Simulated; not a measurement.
# Geometry relaxation, with input and output: SiH₂

SiH₂, computed with wB97X-V/def2-SVP, RKS.

Figures and captions count atoms from 1; the log counts them from 0 in places.

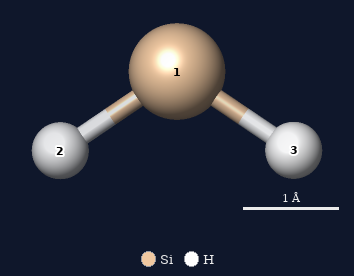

The starting structure (ball-and-stick view, seen on its broad side; atoms are numbered from 1 in the order of the input). Bond lengths as drawn: H–Si 1.49 Å.

### Key numbers

```tsv
quantity	value
outcome	converged
total energy	−290.463406 hartree
basis functions	28
largest force	0.000 eV/Å
SCF solution under orbital rotations	stable
dipole moment	0.39 D
hardware	1 thread of Arm Neoverse V2, 24 GiB of memory available, shared host
wall time	6.6 s
peak memory	0.097 GiB
```

### Input file
```yaml
crystal:
  periodic: [false, false, false]
  atoms:
    - symbol: Si
      position_ang: [-0.006700, 0.009800, 0.034900]
    - symbol: H
      position_ang: [0.439900, -1.346000, -0.376200]
    - symbol: H
      position_ang: [-0.150000, 0.922700, -1.128300]
basis:
  gaussian: {orbitals: def2-SVP}
hamiltonian: {xc: {name: wB97X-V}}
relax: {}
```

Command:
```bash
dft run molecule.yaml --threads 1 --pin off --max-ram 3480MiB --events-out events.jsonl --progress --plain --runs-dir runs
```

### Output
```
The last accepted step is kept in runs//last_step.txt (removed where the run ends without a failure and the disk answers)
Functional definition: wB97X-V
  name "wB97X-V"
  parameter omega = 0.3/bohr
  parameter cx = 0.167
  parameter cx1 = 0.603
  parameter cx2 = 1.194
  parameter css0 = 0.556
  parameter css1 = -0.257
  parameter cos0 = 1.219
  parameter cos1 = -1.850
  parameter b = 6.0
  parameter c = 0.01
  exchange = spin_sum(e_x_unif_sr(omega)*poly(b97_u_x, 1 - cx, cx1, cx2)) + cx*exact_x_sr(omega) + exact_x_lr(omega)
  correlation = spin_sum(e_c_pw_same_spin*poly(b97_u_same, css0, css1))
      + integral(e_c_pw_opposite_spin*poly(b97_u_opposite, cos0, cos1)) + vv10(b, c)
281 factors; integrals over basis functions are off by at most 1.6e-4 eV
129 factors; integrals over basis functions are off by at most 1.1e-6 eV
mean field evaluation 1: about -7903.4997 eV, gradient 5.1e0 eV
mean field evaluation 2: about -7903.6165 eV, gradient 1.1e0 eV
mean field evaluation 4: about -7903.6246 eV, gradient 6.5e-2 eV
mean field evaluation 8: about -7903.6264 eV, gradient 4.2e-4 eV
mean field -7903.62637445 eV, -290.4529119905 hartree, gradient 5.8e-6 eV, S^2 0.000000; 0 other end points of the search recorded, 0 dependent functions left out
the calculation of the forces begins
reference -7903.62637327 eV, -290.4529119471 hartree; 8, 8 occupied and 20, 20 virtual orbitals, 281 factors
relax step   1: F+E_penalty+E_count = -7903.62637445 eV  Δ(F+E_penalty+E_count) = +0.000e0 eV  max|allowed force component| = 2.223e0 eV/Å  Δτ_max = 0.0000 Å  (23 SCF iters, accepted)
these checks for a lower state are left out or cut short: starts, cluster_reference, orbital_swaps, neighbouring_geometries, increment
281 factors; integrals over basis functions are off by at most 2.0e-4 eV
129 factors; integrals over basis functions are off by at most 1.1e-6 eV
mean field evaluation 16: about -7903.8850 eV, gradient 1.2e-1 eV
mean field -7903.88506446 eV, -290.4624186731 hartree, gradient 8.6e-5 eV, S^2 0.000000; 0 other end points of the search recorded, 0 dependent functions left out
the calculation of the forces begins
reference -7903.88506328 eV, -290.4624186296 hartree; 8, 8 occupied and 20, 20 virtual orbitals, 281 factors
relax step   2: F+E_penalty+E_count = -7903.88506446 eV  Δ(F+E_penalty+E_count) = -2.587e-1 eV  max|allowed force component| = 8.163e-1 eV/Å  Δτ_max = 0.1984 Å  (22 SCF iters, accepted)
these checks for a lower state are left out or cut short: starts, cluster_reference, orbital_swaps, neighbouring_geometries, increment
281 factors; integrals over basis functions are off by at most 1.7e-4 eV
129 factors; integrals over basis functions are off by at most 1.1e-6 eV
mean field -7903.90962136 eV, -290.4633211225 hartree, gradient 1.1e-5 eV, S^2 0.000000; 0 other end points of the search recorded, 0 dependent functions left out
the calculation of the forces begins
reference -7903.90962018 eV, -290.4633210792 hartree; 8, 8 occupied and 20, 20 virtual orbitals, 281 factors
relax step   3: F+E_penalty+E_count = -7903.90962136 eV  Δ(F+E_penalty+E_count) = -2.456e-2 eV  max|allowed force component| = 9.444e-2 eV/Å  Δτ_max = 0.0339 Å  (22 SCF iters, accepted)
these checks for a lower state are left out or cut short: starts, cluster_reference, orbital_swaps, neighbouring_geometries, increment
281 factors; integrals over basis functions are off by at most 1.7e-4 eV
129 factors; integrals over basis functions are off by at most 1.1e-6 eV
mean field -7903.91190249 eV, -290.4634049527 hartree, gradient 2.3e-5 eV, S^2 0.000000; 0 other end points of the search recorded, 0 dependent functions left out
the calculation of the forces begins
reference -7903.91190131 eV, -290.4634049093 hartree; 8, 8 occupied and 20, 20 virtual orbitals, 281 factors
relax step   4: F+E_penalty+E_count = -7903.91190249 eV  Δ(F+E_penalty+E_count) = -2.281e-3 eV  max|allowed force component| = 1.850e-2 eV/Å  Δτ_max = 0.0206 Å  (22 SCF iters, accepted)
these checks for a lower state are left out or cut short: starts, cluster_reference, orbital_swaps, neighbouring_geometries, increment
281 factors; integrals over basis functions are off by at most 1.7e-4 eV
129 factors; integrals over basis functions are off by at most 1.1e-6 eV
mean field evaluation 32: about -7903.9101 eV, gradient 9.7e-2 eV
mean field -7903.91191177 eV, -290.4634052936 hartree, gradient 3.2e-5 eV, S^2 0.000000; 0 other end points of the search recorded, 0 dependent functions left out
the calculation of the forces begins
reference -7903.91191059 eV, -290.4634052502 hartree; 8, 8 occupied and 20, 20 virtual orbitals, 281 factors
relax step   5: F+E_penalty+E_count = -7903.91191177 eV  Δ(F+E_penalty+E_count) = -9.275e-6 eV  max|allowed force component| = 2.432e-2 eV/Å  Δτ_max = 0.0026 Å  (18 SCF iters, accepted)
these checks for a lower state are left out or cut short: starts, cluster_reference, orbital_swaps, neighbouring_geometries, increment
281 factors; integrals over basis functions are off by at most 1.7e-4 eV
129 factors; integrals over basis functions are off by at most 1.1e-6 eV
mean field -7903.91193334 eV, -290.4634060862 hartree, gradient 1.4e-5 eV, S^2 0.000000; 0 other end points of the search recorded, 0 dependent functions left out
the calculation of the forces begins
reference -7903.91193216 eV, -290.4634060429 hartree; 8, 8 occupied and 20, 20 virtual orbitals, 281 factors
relax step   6: F+E_penalty+E_count = -7903.91193334 eV  Δ(F+E_penalty+E_count) = -2.157e-5 eV  max|allowed force component| = 3.496e-5 eV/Å  Δτ_max = 0.0008 Å  (18 SCF iters, accepted)
```

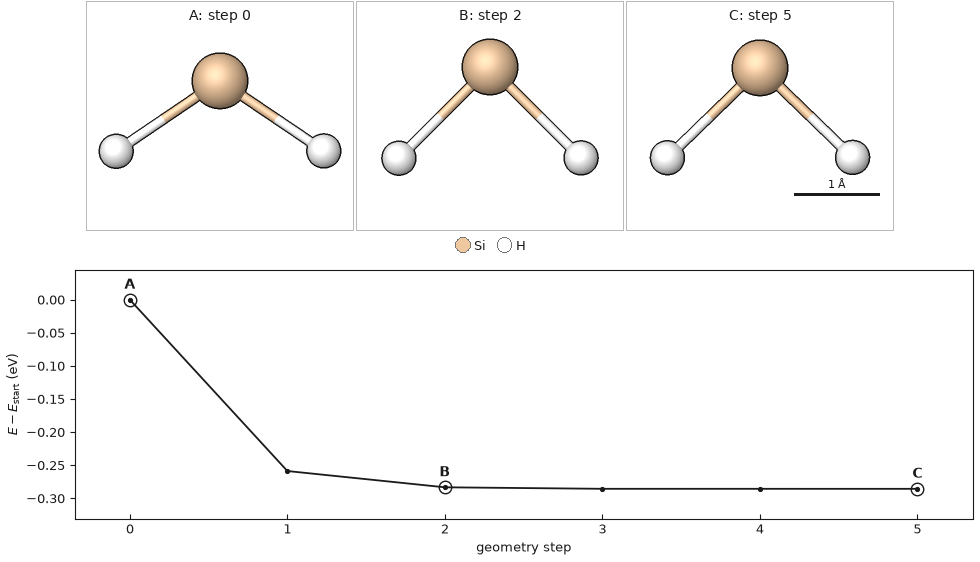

Frames of the relaxation (ball-and-stick view, seen on its broad side) above the curves, on which the letters mark them (the first geometry is step 0 here and step 1 in the log).

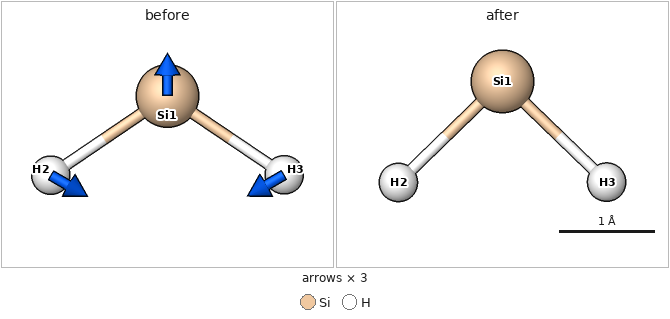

Before (left) and after (right) the relaxation, at one scale (ball-and-stick view, seen on its broad side). The blue arrows give the displacements, magnified 3 times. Over 5 geometry steps the energy falls by 0.286 eV. Largest force component: 2.2 eV/Å at the start, under 0.0001 eV/Å at the end. The largest moves after the best rigid fit, 0.15 Å, are those of Si1, H2 and H3. Largest moves by element: Si 0.15 Å, H 0.15 Å. Among the contacts that change: Si1–H2 1.485 → 1.528 Å. Among the angles that change: H2–Si1–H3 111.9° → 91.9°. (Atoms are counted from 1 in the order of the input.)

```
281 factors; integrals over basis functions are off by at most 1.7e-4 eV
129 factors; integrals over basis functions are off by at most 1.1e-6 eV
mean field -7903.91193334 eV, -290.4634060862 hartree, gradient 1.4e-5 eV, S^2 0.000000; 1 other end points of the search recorded, 0 dependent functions left out
the calculation of the forces begins
reference -7903.91193216 eV, -290.4634060429 hartree; 8, 8 occupied and 20, 20 virtual orbitals, 281 factors
Total energy: -7903.91193216 eV, -290.4634060429 hartree
Atom 0 at    -0.034745     0.050777     0.180406 Å, force     0.000002    -0.000002    -0.000008 eV/Å
Atom 1 at     0.422082    -1.244026    -0.489570 Å, force     0.000008    -0.000033     0.000015 eV/Å
Atom 2 at    -0.104137     0.779749    -1.160436 Å, force    -0.000010     0.000035    -0.000007 eV/Å
Dipole moment:     0.014909    -0.021774    -0.077381 e Å
```

### Trajectory as extended XYZ (Å, eV, eV/Å), 6 frames, from step=1 to step=6
```
3
Properties=species:S:1:pos:R:3:forces:R:3 step=1 energy=-7903.62637
Si   -0.0067    0.0098    0.0349   -0.4288   0.6272   2.2232
H     0.4399   -1.3460   -0.3762    0.2128  -0.3070  -1.1144
H    -0.1500    0.9227   -1.1283    0.2161  -0.3202  -1.1088
3
Properties=species:S:1:pos:R:3:forces:R:3 step=2 energy=-7903.88506
Si   -0.0429    0.0627    0.2227    0.1572  -0.2293  -0.8163
H     0.4188   -1.2216   -0.5201   -0.0938   0.1734   0.3884
H    -0.0927    0.7454   -1.1722   -0.0633   0.0559   0.4278
3
Properties=species:S:1:pos:R:3:forces:R:3 step=3 energy=-7903.90962
Si   -0.0367    0.0537    0.1906    0.0157  -0.0230  -0.0817
H     0.4188   -1.2289   -0.5002    0.0137  -0.0715   0.0684
H    -0.0989    0.7618   -1.1601   -0.0294   0.0944   0.0134
3
Properties=species:S:1:pos:R:3:forces:R:3 step=4 energy=-7903.91190
Si   -0.0347    0.0507    0.1802    0.0030  -0.0043  -0.0155
H     0.4225   -1.2457   -0.4889   -0.0057   0.0185   0.0023
H    -0.1046    0.7815   -1.1609    0.0028  -0.0142   0.0132
3
Properties=species:S:1:pos:R:3:forces:R:3 step=5 energy=-7903.91191
Si   -0.0346    0.0506    0.1798   -0.0047   0.0068   0.0243
H     0.4218   -1.2433   -0.4895    0.0055  -0.0156  -0.0081
H    -0.1040    0.7791   -1.1599   -0.0008   0.0088  -0.0162
3
Properties=species:S:1:pos:R:3:forces:R:3 step=6 energy=-7903.91193
Si   -0.0347    0.0508    0.1804    0.0000   0.0000   0.0000
H     0.4221   -1.2440   -0.4896    0.0000   0.0000   0.0000
H    -0.1041    0.7797   -1.1604    0.0000   0.0000   0.0000
```

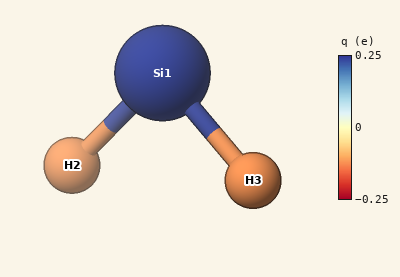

Mulliken charges, as the colour of each atom (ball-and-stick view, seen at a tilt; atoms are numbered from 1 in the order of the input). By element: Si +0.24 and H −0.12 e.
